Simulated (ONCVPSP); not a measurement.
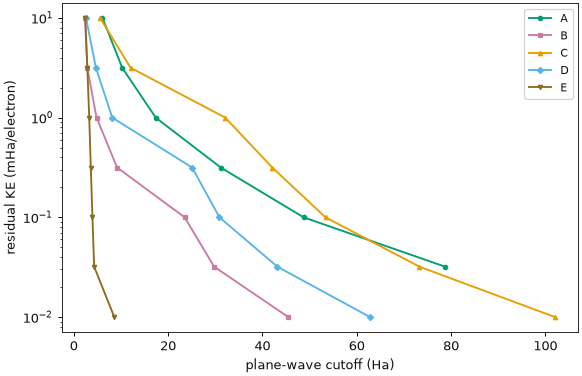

The residual kinetic energy of the 6p wave for 5 variants of one potential.

Base settings:

```json
{"Element": "radium (Ra)", "Generator": "ONCVPSP 4.0.1", "Type": "optimised norm-conserving Vanderbilt (ONCV)", "Functional": "PBE", "Relativity": "non-relativistic", "Frozen core": "[Xe] 4f14 5d10", "Valence charge": "10", "Reference configuration": "6s2 6p6 7s1 (charge +1)", "Partial waves": "6s+7s: rc 3.35 bohr, ncon 3, nbas 7, qcut 4.4 1/bohr, 2 projectors; 6p: rc 2.10 bohr, ncon 3, nbas 7, qcut 3.4 1/bohr, 1 projector; d scattering state at 0.05 Ha: rc 3.05 bohr, ncon 4, nbas 8, qcut 2.8 1/bohr, 2 projectors, debl 2.9 Ha", "Local potential": "polynomial inside 2.00 bohr (lpopt 5, dvloc0 4 Ha)", "Core correction": "none"}
```

### The variants differ in the radius of the p channel: 1.62 bohr, 1.90 bohr, 2.32 bohr, 2.50 bohr, 3.00 bohr. Which curve belongs to which value?

A: 1.62 bohr; B: 2.50 bohr; C: 1.90 bohr; D: 2.32 bohr; E: 3.00 bohr.

### What did the other tests of these runs give?

A: loose cutoff 17 Ha; bound ghosts flagged none; largest test error +6.1 meV. B: loose cutoff 5.3 Ha; bound ghosts flagged none; largest test error +3.3 meV. C: loose cutoff 32 Ha; bound ghosts flagged none; largest test error +5.0 meV. D: loose cutoff 8.2 Ha; bound ghosts flagged none; largest test error +3.3 meV. E: loose cutoff 5.3 Ha; bound ghosts flagged none; largest test error +4.8 meV. The loose cutoff is the first of the cutoffs at which the residual kinetic energy of the hardest occupied pseudo-wave falls to 1 and 0.1 mHa per electron.

Time and hardware: 6 timed runs behind this needed 4.1 to 4.2 s of wall time each (median 4.2 s), on one thread (processor not recorded).
